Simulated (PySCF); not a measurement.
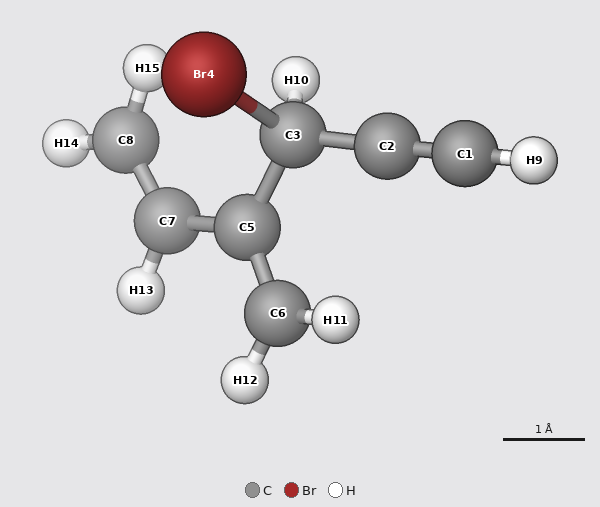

The structure as given in the input (ball-and-stick view, seen at an oblique angle; atoms are numbered from 1 in the order of the input).

C7H7Br: spin–spin coupling calculation

The run: spin–spin coupling calculation of C7H7Br. Method and program: LC-wPBE/def2-SVPD indirect spin-spin coupling, non-relativistic, gas phase (PySCF 2.14.0).

Some settings of this run were made unusual or wrong on purpose. The geometry comes from this level: GFN2-xTB, altered. Figures and captions count atoms from 1; the log counts them from 0 in places.

## Log
```
final grid: 129136 points
cycle   1  E = -2843.6075926330  dE =  3.007e+00  |g| = 5.034e-01  |ddm| = 7.955e+01
cycle   2  E = -2843.6504746283  dE = -4.288e-02  |g| = 3.091e-01  |ddm| = 1.390e+01
cycle   3  E = -2843.6692187746  dE = -1.874e-02  |g| = 7.712e-02  |ddm| = 2.742e+00
cycle   4  E = -2843.6705059160  dE = -1.287e-03  |g| = 3.507e-02  |ddm| = 6.997e-01
cycle   5  E = -2843.6708071074  dE = -3.012e-04  |g| = 5.521e-03  |ddm| = 6.169e-01
cycle   6  E = -2843.6708170893  dE = -9.982e-06  |g| = 1.714e-03  |ddm| = 1.040e-01
cycle   7  E = -2843.6708184673  dE = -1.378e-06  |g| = 6.145e-04  |ddm| = 3.862e-02
cycle   8  E = -2843.6708186523  dE = -1.850e-07  |g| = 1.842e-04  |ddm| = 9.743e-03
cycle   9  E = -2843.6708186664  dE = -1.403e-08  |g| = 5.053e-05  |ddm| = 1.919e-03
cycle  10  E = -2843.6708186679  dE = -1.513e-09  |g| = 1.469e-05  |ddm| = 9.799e-04
cycle  11  E = -2843.6708186680  dE = -1.592e-10  |g| = 7.081e-06  |ddm| = 2.583e-04
converged SCF energy = -2843.6708186680

Indirect spin-spin couplings (Hz)
  i      j    bonds     total        FC       PSO       DSO        SD
  0 C    1 C    1    378.395   375.249     2.890     0.257         -
  0 C    2 C    2     31.374    31.618    -0.136    -0.109         -
  0 C    4 C    3      2.841     3.038    -0.141    -0.056         -
  0 C    5 C    4      0.957     0.994    -0.023    -0.014         -
  0 C    6 C    4      1.226     1.242     0.072    -0.089         -
  0 C    7 C    5      0.255     0.216     0.123    -0.083         -
  0 C    8 H    1    284.652   286.069    -2.460     1.043         -
  0 C    9 H    3      4.739     4.430     0.755    -0.446         -
  0 C   10 H    5      0.457     0.589    -0.492     0.360         -
  0 C   12 H    5      0.169     0.246     0.288    -0.365         -
  1 C    2 C    1    183.896   185.271    -1.918     0.543         -
  1 C    4 C    2     -6.058    -6.078    -0.116     0.136         -
  1 C    5 C    3     10.578    10.614    -0.138     0.103         -
  1 C    6 C    3      6.009     5.987     0.071    -0.048         -
  1 C    8 H    2     52.200    47.929     5.784    -1.513         -
  1 C    9 H    2    -15.028   -15.087    -0.262     0.321         -
  1 C   10 H    4      0.305    -0.139    -0.400     0.844         -
  1 C   11 H    4      0.588     0.624     0.281    -0.317         -
  1 C   12 H    4      0.437     0.488     0.294    -0.345         -
  2 C    4 C    1    105.268   105.842    -1.158     0.585         -
  2 C    5 C    2      4.654     4.671    -0.079     0.062         -
  2 C    6 C    2      4.907     4.970    -0.181     0.118         -
  2 C    7 C    3      9.421     9.447    -0.127     0.101         -
  2 C    8 H    3      2.694     2.751     0.435    -0.493         -
  2 C    9 H    1    160.768   158.452    -0.245     2.561         -
  2 C   10 H    3     11.149    10.942    -0.168     0.375         -
  2 C   11 H    3     11.904    12.003     0.355    -0.455         -
  2 C   12 H    3      5.239     5.302     0.325    -0.388         -
  2 C   13 H    4      0.342     0.358     0.262    -0.278         -
  2 C   14 H    4      0.544     0.156    -0.435     0.824         -
  4 C    5 C    1    186.463   195.244    -9.162     0.380         -
  4 C    6 C    1    132.620   134.250    -2.098     0.468         -
  4 C    7 C    2     -3.801    -3.878     0.067     0.010         -
  4 C    8 H    4     -2.059    -1.851     0.111    -0.319         -
  4 C    9 H    2    -10.510   -10.684    -0.219     0.393         -
  4 C   10 H    2     -7.706    -5.518    -1.894    -0.293         -
  4 C   11 H    2     -5.161    -2.940    -1.861    -0.360         -
  4 C   12 H    2     -0.649    -0.077    -0.579     0.007         -
  4 C   13 H    3     13.060    13.267     0.304    -0.511         -
  4 C   14 H    3     11.398    11.365    -0.194     0.226         -
  5 C    6 C    2     -0.066    -0.072     0.007    -0.001         -
  5 C    7 C    3     11.242    10.682     0.681    -0.121         -
  5 C    8 H    5     -0.308    -0.216     0.107    -0.200         -
  5 C    9 H    3      5.742     5.914     0.347    -0.519         -
  5 C   10 H    1    180.967   180.289    -0.716     1.393         -
  5 C   11 H    1    186.471   185.768    -0.602     1.306         -
  5 C   12 H    3      9.338     9.577    -0.384     0.145         -
  5 C   13 H    4     -1.673    -1.700     0.479    -0.452         -
  5 C   14 H    4     -1.845    -1.875     0.460    -0.431         -
  6 C    7 C    1    183.220   192.151    -9.220     0.289         -
  6 C    9 H    3      5.956     5.945    -0.349     0.360         -
  6 C   10 H    3     12.120    12.342     0.354    -0.575         -
  6 C   11 H    3     12.161    12.195    -0.230     0.196         -
  6 C   12 H    1    177.547   176.390    -0.532     1.688         -
  6 C   13 H    2     -6.869    -4.673    -1.615    -0.580         -
  6 C   14 H    2     -5.913    -3.722    -1.707    -0.484         -
  7 C    9 H    4     -0.266    -0.391    -0.466     0.592         -
  7 C   11 H    4     -0.505    -0.581     0.451    -0.375         -
  7 C   12 H    2     -6.037    -3.950    -1.481    -0.606         -
  7 C   13 H    1    184.974   184.114    -0.332     1.191         -
  7 C   14 H    1    179.311   178.379    -0.491     1.423         -
  8 H    9 H    4     -3.136    -2.803     1.500    -1.833         -
  8 H   11 H    6     -0.366    -0.014     0.933    -1.285         -
  8 H   12 H    6     -0.477    -0.104     0.893    -1.266         -
  8 H   13 H    7     -0.398    -0.003     0.831    -1.225         -
  8 H   14 H    7     -0.409    -0.024     0.695    -1.081         -
  9 H   10 H    4     -1.302    -0.960     1.550    -1.892         -
  9 H   11 H    4     -1.131    -0.611     1.747    -2.267         -
  9 H   12 H    4     -0.533    -0.178     1.458    -1.814         -
  9 H   14 H    5      1.630    -0.506    -3.237     5.372         -
 10 H   11 H    2     -6.299    -5.457     3.251    -4.092         -
 10 H   12 H    4     -0.499     0.082     1.537    -2.118         -
 10 H   13 H    5      0.537     1.025     1.418    -1.905         -
 10 H   14 H    5      0.413     0.858     1.229    -1.674         -
 11 H   12 H    4      0.300    -0.589    -1.819     2.708         -
 11 H   13 H    5      0.590     0.780     0.937    -1.127         -
 11 H   14 H    5      0.347     0.711     1.361    -1.725         -
 12 H   13 H    3     12.500    12.871     0.147    -0.518         -
 12 H   14 H    3     10.798    12.538     2.424    -4.164         -
 13 H   14 H    2     -7.242    -6.616     3.321    -3.947         -
```

The run was set up as follows.

## Input
```
{"job": {"kind": "j", "xc": "LC-wPBE", "basis": "def2-SVPD", "scf": {"max_cycle": 54}}, "charge": 0, "multiplicity": 1}
C      2.802717    -0.551094    -0.544424
C      1.831173    -0.097349    -0.435740
C      0.686908     0.483689    -0.274563
Br     0.859135     1.707472     1.062199
C     -0.331816    -0.346588     0.039600
C     -0.118703    -1.440492     0.486508
C     -1.558754     0.084496    -0.132124
C     -1.891607     1.177903    -0.480862
H      3.646160    -0.958444    -0.661061
H      0.474928     1.032701    -1.062379
H      0.780654    -1.768478     0.635525
H     -0.845649    -2.037620     0.717628
H     -2.242551    -0.580334     0.066878
H     -2.828419     1.408192    -0.568312
H     -1.268148     1.893137    -0.678773
```

The first line tells a small driver script what to run in PySCF; the rest is the geometry in Å.

Launched with:
```bash
OMP_NUM_THREADS=1 python <driver script> task.json out
```

## What the run reported

| quantity | value |
| --- | --- |
| outcome | converged |
| total energy | −2843.670819 hartree |
| HOMO | −9.96 eV |
| LUMO | 1.42 eV |
| dipole moment | 1.50 D |
| hardware | 1 CPU thread, shared host |
| wall time | 52 s |
| peak memory | 1.1 GiB |

Some settings of this run were drawn to be unusual or wrong. It converged; results that depend on the unusual settings are not reference values. Spin–orbit coupling is left out, which matters for the heavy atoms.

Hardware used: one thread of AMD EPYC 9R14. The machine was shared with other jobs.
